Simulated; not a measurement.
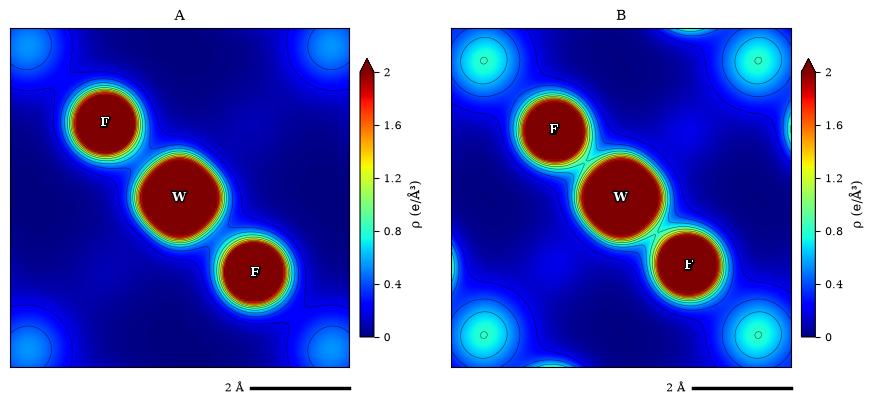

WF₂. The valence charge density (pseudo) of two cells that differ in size, on the (001) plane of each (indices in the axes of the calculation cell), at one length scale and on one colour scale: A has 16.8 Å³ an atom and B 12.3.

Space group P4₂/mnm; started from the rutile prototype, which need not be the ambient phase.

Theory: DFT PBE, scalar-relativistic, plane waves, PAW.

In a PAW calculation such maps are meaningful between the atoms, not at the nuclei.

> What changes from the larger cell to the smaller?

From the larger cell to the smaller, the shortest W–F contact goes from 2.16 to 1.95 Å, and the density at its midpoint from 0.48 to 0.83 e/Å³; the pressure goes from −13 to 29 GPa; the largest moment (W) goes from 0.6 to 0.0 μB.

Cost: of two timed runs behind this (PBE single point; inputs of 6 atoms), the shorter took 1.8 min of wall time and the longer 2.6 min, on one thread of AMD EPYC (Zen 3). The hosts were shared, so the times are rough. The program was a development build.
